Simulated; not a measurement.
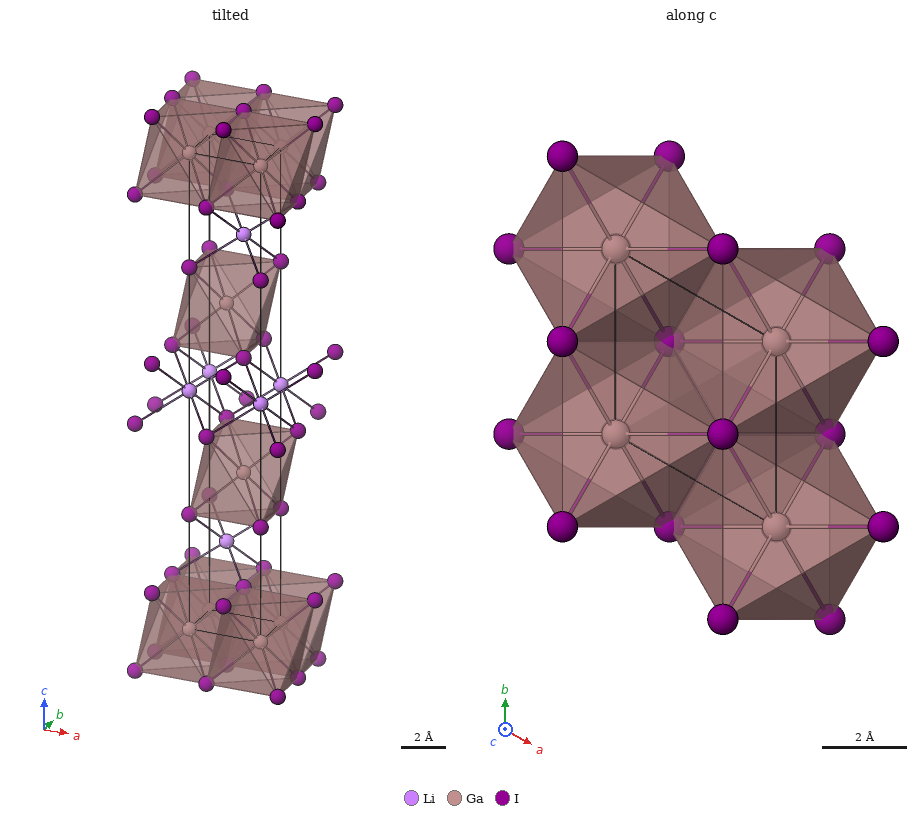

The figure gives a polyhedral picture of the atoms, viewed slightly off an axis and along the c axis. The parallelepiped is the conventional unit cell. A few atoms beyond the faces are included.

LiGaI₂, α-NaFeO₂ type, space group R-3m (No. 166), a = 4.449 Å, b = 4.449 Å, c = 22.487 Å, α = 90.00°, β = 90.00°, γ = 120.00°. Provenance: a structure type filled with these elements by a generator (whether the compound takes this form wasn't checked). Earlier steps of the study may have refined or changed the cell and positions. It was run through an electronic-structure code as a DFT input.

This one geometry was computed with an electronic-structure code (DFT, plane waves, PAW) at three levels of theory: r2SCAN, PBE and LDA.

### Which level gives the highest pressure at this volume, and what does that say about its equilibrium volume?

Highest: r2SCAN (-0.2 GPa) and PBE (0.0 GPa), which points to the largest equilibrium volume. Lowest, with the smallest volume: LDA (-2.4 GPa). Levels within 0.5 GPa of each other can't be told apart.

### How does the band gap change with the level of theory?

LDA: a gap of 1.95 eV, indirect; PBE: a gap of 2.07 eV, indirect; r2SCAN: a gap of 2.37 eV, indirect.

### Collect the results in a table.

| level | cutoff (eV) | k-mesh of the run's cell | gap (eV) | pressure (GPa) |
| --- | --- | --- | --- | --- |
| r2SCAN | 500 | 6×6×6 | 2.37 | -0.2 |
| PBE | 420 | 6×6×6 | 2.07 | 0.0 |
| LDA | 420 | 6×6×6 | 1.95 | -2.4 |

Gaps are taken on the k-mesh, the band path or extra points of each run.

Wall time of the runs with 4 atoms in the input: PBE single point, 44 s; LDA single point, 49 s; r2SCAN single point, 77 s. They ran on one thread of Intel Xeon 6975P-C (Granite Rapids). Launch command: `dft run input.yaml --threads 1 --pin off --max-ram 2560MiB --backend cpu --events-out ev --progress --plain --runs-dir out`. The times give a sense of scale, and aren't a controlled comparison. The hosts were shared, and the program was a development build.
